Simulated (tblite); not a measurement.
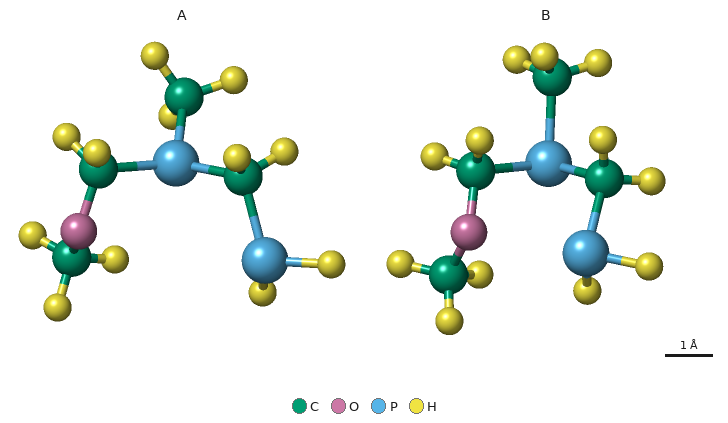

Two geometries of C4H12OP2, drawn at one scale. One is the start of a relaxation, the other its converged end. A ball-and-stick model, seen at a tilt.

Method: GFN2-xTB geometry optimisation, gas phase (tblite). 

Which one is relaxed?

Structure B is the relaxed one. Over 145 geometry steps the energy falls by 49.7 kcal/mol. The largest move after the best rigid fit is that of an H atom, 1.44 Å. By element the largest moves are H 1.44 Å, P 0.97 Å, C 0.59 Å, O 0.56 Å. Near-neighbour distances that change, for instance: O–P 4.051 → 2.654 Å, H–P 1.472 → 1.404 Å, H–P 1.446 → 1.396 Å, C–H 1.124 → 1.088 Å. Bond angles that change, for instance: C–P–C 115.8° → 95.7°, C–P–H 112.1° → 95.0°, C–P–C 114.4° → 97.5°. The run took 1.9 s on 1 thread of Arm Neoverse N1, on a shared host.
